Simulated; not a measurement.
# How the Pd(111) surface relaxes

A slab of four planes of Pd, cut to show its Pd(111) face. The atoms were relaxed with LDA. Deeper planes are drawn paler.

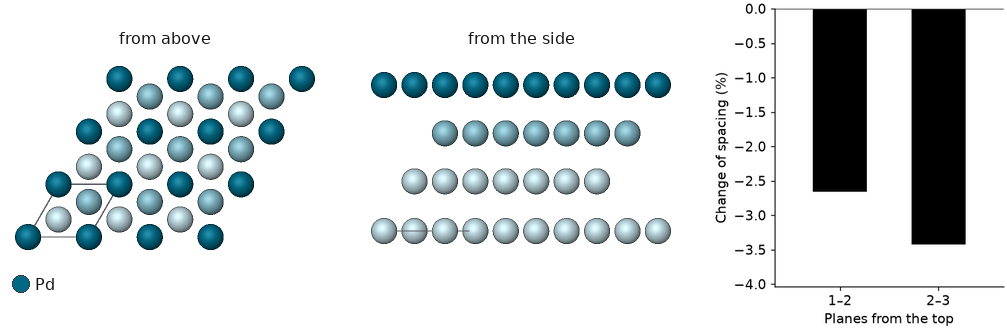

Before relaxing, all planes stood 2.246 Å apart, as in the crystal. The two lowest planes were held in place. The outermost spacing shrinks to 2.186 Å, by 2.7 %, and the one below it shrinks by 3.4 %. A surface atom has nine nearest neighbours, an atom inside the crystal twelve. On many metal surfaces this lack draws the outermost plane inward. The slab is thin and keeps the crystal's measured lattice constant in the plane, not the one that LDA would give, so the percentages describe this slab better than a thick crystal.

The run (relaxation of atoms, LDA, Pd, 4 atoms, k-mesh 12×12×1, cutoff 420 eV) took 14 s on 4 threads of Arm Neoverse V1, shared host.
